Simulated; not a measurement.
SiH₅O₂Cl: several calculations on one system

## 1. Relaxation

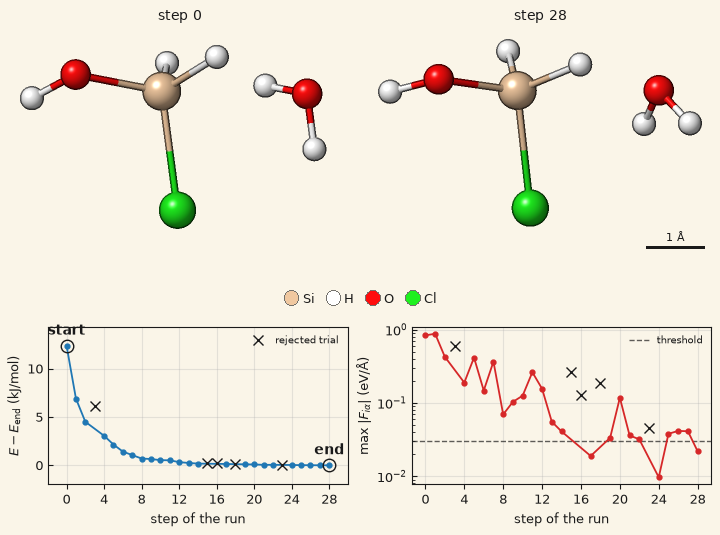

First and last geometry of a relaxation of SiH5O2Cl, with the history of the run. A ball-and-stick model, seen at a tilt.

The run was meant to prepare an end point of a later path (reaction) calculation, from a guessed geometry; whether the relaxed structure still is that end point isn't judged here.

Method: RKS PBE0/6-31G*. (no spin polarisation; force threshold 0.03 eV/Å; at most 50 steps)

Read the history and describe the run.

Answer. It converged. The energy falls by 12.4 kJ/mol in 23 accepted moves (28 points after the start). Largest force component: 0.84 eV/Å at the start, 0.022 eV/Å at the end. The line search rejected the trial steps at points 3, 15, 16, 18, 23 of the run, counted from 0. The forces were under the threshold at step 17 (counted from 0), but the run went on from there. The atom that moves furthest after the best rigid fit is an H atom (0.76 Å). Largest moves by element: H 0.76 Å, Cl 0.39 Å, O 0.21 Å, Si 0.11 Å. Some distances before and after: H–O 0.984 → 0.967 Å, H–Si 1.470 → 1.480 Å, Cl–Si 2.083 → 2.090 Å, O–Si 1.650 → 1.655 Å. Among the angles between lasting bonds that change: H–Si–H 115.6° → 117.7°.

| step | E − E(0), kJ/mol | largest force component, eV/Å | note |
| --- | --- | --- | --- |
| 0 | 0.00 | 0.8368 |  |
| 1 | -5.47 | 0.8806 |  |
| 2 | -7.87 | 0.4265 |  |
| 3 | -6.24 | 0.5916 | rejected |
| 4 | -9.32 | 0.1898 |  |
| 5 | -10.23 | 0.4165 |  |
| 6 | -10.96 | 0.1479 |  |
| 7 | -11.32 | 0.3669 |  |
| 8 | -11.68 | 0.0699 |  |
| 9 | -11.73 | 0.1037 |  |
| 10 | -11.85 | 0.1259 |  |
| 11 | -11.86 | 0.2629 |  |
| 12 | -12.05 | 0.1566 |  |
| 13 | -12.14 | 0.0556 |  |
| 14 | -12.20 | 0.0410 |  |
| 15 | -12.15 | 0.2642 | rejected |
| 16 | -12.12 | 0.1280 | rejected |
| 17 | -12.24 | 0.0189 |  |
| 18 | -12.24 | 0.1895 | rejected |
| 19 | -12.28 | 0.0336 |  |
| 20 | -12.29 | 0.1179 |  |
| 21 | -12.33 | 0.0362 |  |
| 22 | -12.33 | 0.0319 |  |
| 23 | -12.32 | 0.0459 | rejected |
| 24 | -12.35 | 0.0097 |  |
| 25 | -12.37 | 0.0381 |  |
| 26 | -12.37 | 0.0416 |  |
| 27 | -12.38 | 0.0412 |  |
| 28 | -12.38 | 0.0219 |  |

## 2. Relaxation

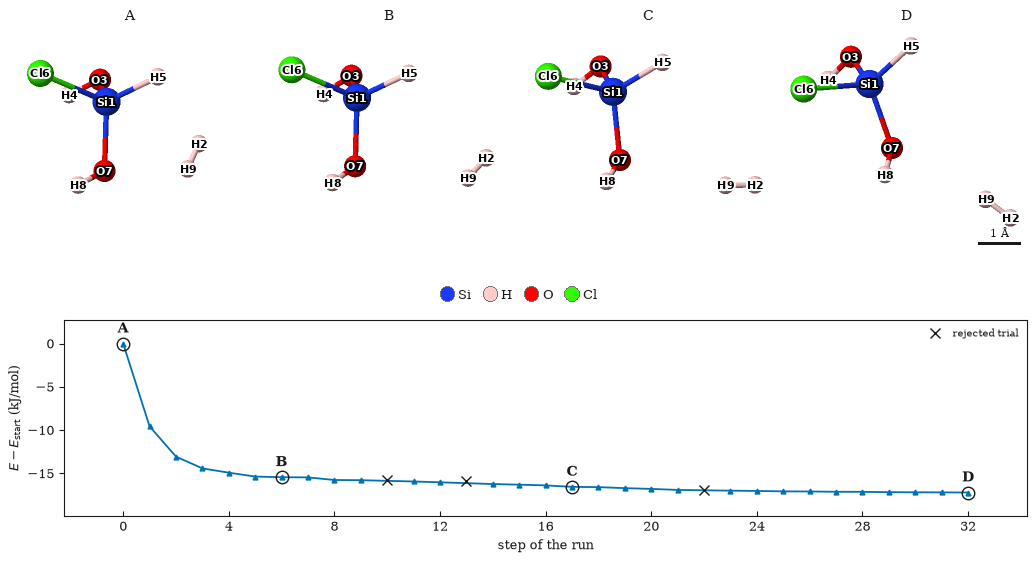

Frames of a relaxation of SiH₅O₂Cl, marked on the history of the run. Style: ball-and-stick. Shown from a free direction.

The run was meant to prepare an end point of a later path (reaction) calculation, from a guessed geometry; whether the relaxed structure still is that end point isn't judged here.

These are results of an electronic-structure code, RKS PBE0/6-31G*, not measurements. (no spin polarisation; force threshold 0.03 eV/Å; at most 50 steps)

What happens along the run?

Answer. The atom that moves furthest after the best rigid fit is H2 (1.98 Å). By element the largest moves are H 1.98 Å, O 0.84 Å, Si 0.55 Å, Cl 0.53 Å. Some distances before and after: H2–H9 0.709 → 0.745 Å, Si1–O7 1.665 → 1.648 Å, Si1–Cl6 2.078 → 2.071 Å. Among the angles between lasting bonds that change: O3–Si1–O7 112.6° → 109.4°, Si1–O7–H8 114.6° → 116.8°, O3–Si1–Cl6 110.1° → 112.2°. After 29 accepted moves (32 points after the start) the energy has fallen by 17.2 kJ/mol. Largest force component: 1.2 eV/Å at the start, 0.016 eV/Å at the end. The line search rejected the trial steps at points 10, 13, 22 of the run, counted from 0. The forces were under the threshold at step 27 (counted from 0), but the run went on from there. From step 0 to 6: H2 moves most (0.81 Å), energy −15.4 kJ/mol. From step 6 to 17: H2 moves most (0.68 Å), energy −1.11 kJ/mol. From step 17 to 32: H2 moves most (0.73 Å), energy −0.65 kJ/mol.

```tsv
step	E − E(0), kJ/mol	largest force component, eV/Å	note
0	0.00	1.1655	
1	-9.57	0.2431	
2	-13.06	0.1926	
3	-14.42	0.2575	
4	-14.92	0.3280	
5	-15.37	0.1004	
6	-15.44	0.0786	
7	-15.46	0.2216	
8	-15.76	0.0879	
9	-15.79	0.1115	
10	-15.74	0.3231	rejected
11	-15.93	0.0951	
12	-16.03	0.1431	
13	-15.87	0.4241	rejected
15	-16.30	0.1090	
16	-16.39	0.1029	
17	-16.56	0.1014	
18	-16.59	0.1859	
19	-16.71	0.0783	
20	-16.79	0.0495	
22	-16.90	0.1549	rejected
23	-17.00	0.0545	
24	-17.03	0.1367	
25	-17.08	0.0467	
26	-17.09	0.0372	
27	-17.12	0.0123	
29	-17.17	0.0199	
30	-17.19	0.0107	
31	-17.20	0.0588	
32	-17.21	0.0161
```

Limits of the set-up: the start holds two separate molecules, 2.2 Å apart at their closest, whose relative position is a soft coordinate and is computed without a dispersion correction.

## 3. Path

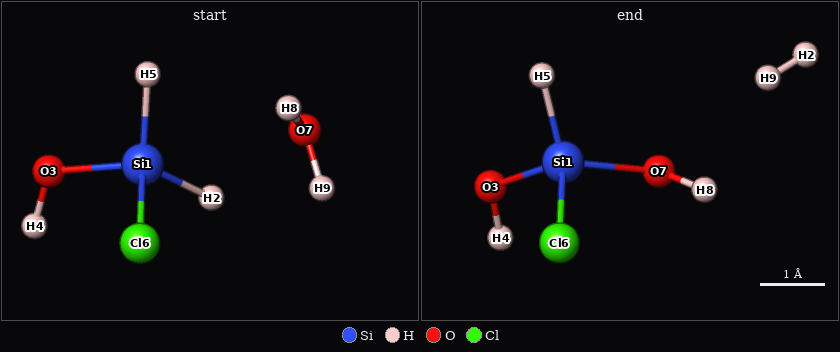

The two relaxed end points of a path for SiH$_{5}$O$_{2}$Cl, made up at the start of SiH3OCl and H$_{2}$O. A ball-and-stick model, seen at a tilt.

All numbers below come from RKS PBE0/6-31G*.

Settings: 7 movable images; climbing image; force threshold 0.03 eV/Å; iteration limit 60.

Start:
```xyz
9

Si    0.2876   -0.1349   -0.1120
H     0.5017   -0.1857    1.3515
O     1.7304    0.0542   -0.8997
H     2.4374   -0.5561   -0.6593
H    -0.5492    0.9522   -0.6443
Cl   -0.5234   -1.9823   -0.6584
O    -2.1914   -0.0662    1.2490
H    -2.8095   -0.1424    0.5095
H    -2.1745   -0.9579    1.6226
```

End:
```xyz
9

Si   -0.1007   -0.1884   -0.8812
H    -1.7119    0.3846    3.5547
O     1.5326   -0.2027   -0.8129
H     1.9473   -1.0010   -0.4626
H    -0.4892    1.1898   -1.2206
Cl   -0.8325   -1.4221   -2.3749
O    -0.7142   -0.7427    0.5440
H    -1.5416   -1.2362    0.4988
H    -1.3806    0.1996    2.9136
```

> Predict the minimum-energy path and its barrier.

The energy climbs by 1.43 eV to image 3 and then falls by 2.24 eV, so the end point sits at −0.81 eV. Breaking: O7–H9 (0.97 → 1.16 at the top → 2.64 Å), Si1–H2 (1.48 → 1.70 at the top → 4.75 Å). Forming: H2–H9 (2.80 → 1.12 at the top → 0.74 Å), Si1–O7 (2.83 → 1.83 at the top → 1.65 Å). The band converged in 43 iterations. The largest component of the band force went from 17 to 0.028 eV/Å. The climbing image converged on the top of the path. Its vibrational analysis gives one imaginary mode (1411i cm⁻¹), as a transition state must have.

Energies of the converged images:

```csv
image,path (Å),E (eV)
0,0.00,0.000
1,1.43,0.071
2,2.86,0.548
3,4.29,1.429
4,5.53,-0.619
5,6.78,-0.781
6,8.02,-0.802
7,9.26,-0.809
8,10.49,-0.810
```

The geometry at the top of the path:

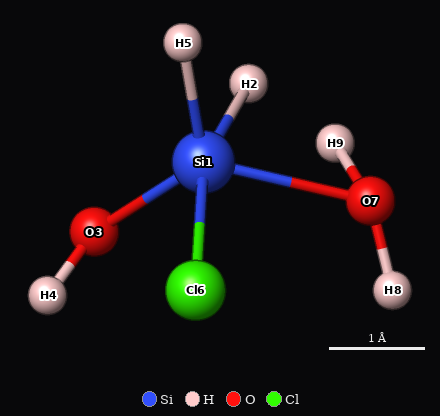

Limits of the set-up: the start holds two separate molecules, 2.7 Å apart at their closest, whose relative position is a soft coordinate and is computed without a dispersion correction.

Cost: 17 min on 1 thread of Arm Neoverse V1, on a shared host, peak memory 0.17 GiB.
